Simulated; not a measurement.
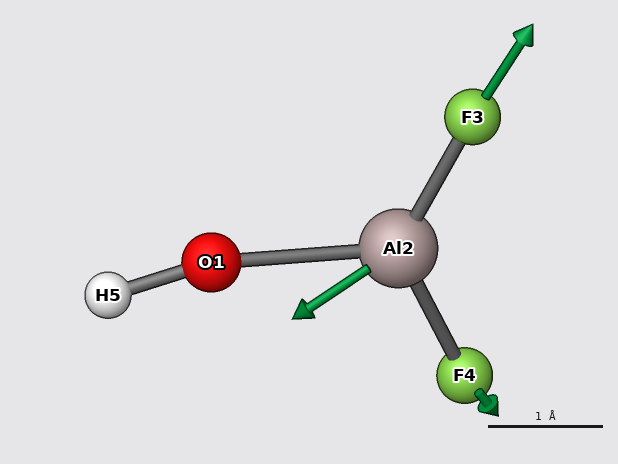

Arrows show the forces on the atoms, 0.1 Å of arrow for 1 eV/Å; forces under a tenth of the largest aren't drawn. Level of theory: r2SCAN-D4/def2-TZVPP.

> Which bond do the forces act along most?

Al2–F3, now 1.468 Å: the forces push its atoms apart, so a first step downhill lengthens it.

List the force components in the frame of the picture (x right, y up, z towards the viewer), in eV/Å.

```json
{"atom": "O1", "Fx": "0.08", "Fy": "0.21", "Fz": "0.14"}
{"atom": "Al2", "Fx": "−6.83", "Fy": "−4.57", "Fz": "−1.48"}
{"atom": "F3", "Fx": "4.25", "Fy": "6.53", "Fz": "3.37"}
{"atom": "F4", "Fx": "1.81", "Fy": "−2.19", "Fz": "−1.89"}
{"atom": "H5", "Fx": "0.69", "Fy": "0.02", "Fz": "−0.13"}
```

Timing: the r2SCAN-D4/def2-TZVPP run behind this (5 atoms in its input) needed 1.6 s of wall time on 4 threads (processor not recorded). The program was a development build.
